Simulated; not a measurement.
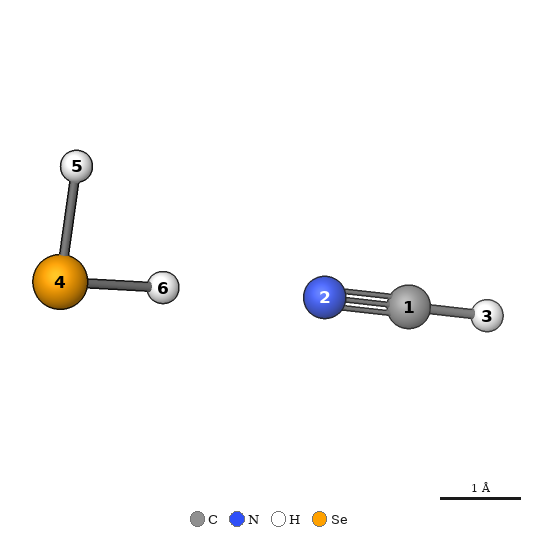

The atoms are numbered. Computed geometry: PBE-D4/def2-SVP optimisation. No frequency run is at hand to confirm it as a minimum.

Give the bond lengths.

```json
{"bond": "C1–N2", "length (Å)": "1.166", "order": "triple"}
{"bond": "C1–H3", "length (Å)": "1.088", "order": "single"}
{"bond": "Se4–H5", "length (Å)": "1.483", "order": "single"}
{"bond": "Se4–H6", "length (Å)": "1.487", "order": "single"}
```

The run behind this (6 atoms in its input) took 26 s of wall time on 2 threads (processor not recorded). The program was a development build.
